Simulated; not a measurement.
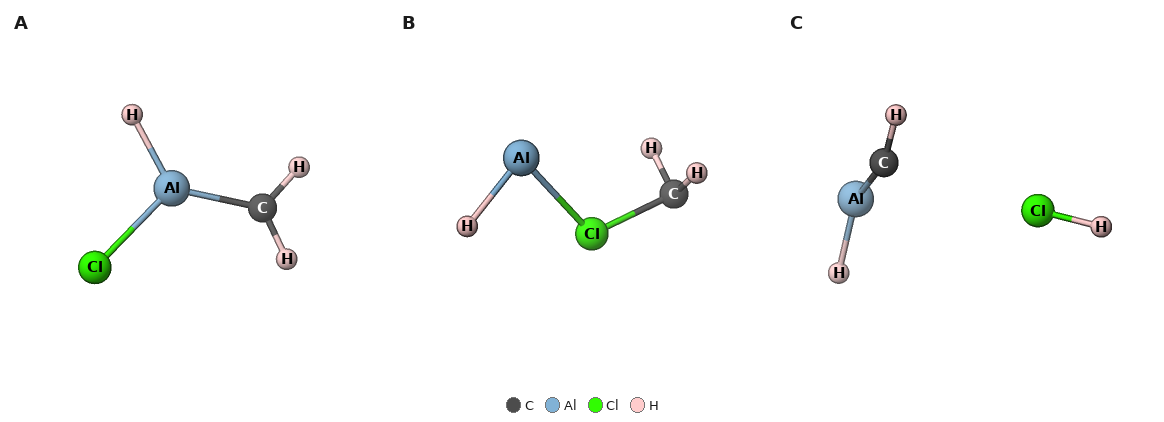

3 stationary structures of one formula. Charge −1, singlet. Geometries: PBE0-D4/def2-TZVPD. Electronic energies: r2SCAN-D4/def2-TZVPPD, without zero-point energy. No frequency run is at hand to confirm each as a minimum.

**Rank them by energy, lowest first.**

A is lowest (Cs); B lies 86.9 kcal/mol above it (Cs), C lies 113.9 kcal/mol above it (C1).

Timing: 3 timed runs behind this (r2SCAN-D4/def2-TZVPPD; inputs of 6 atoms) took 5.5 s of wall time each, on 2 threads of Arm Neoverse V1. The hosts were shared, and the program was a development build.
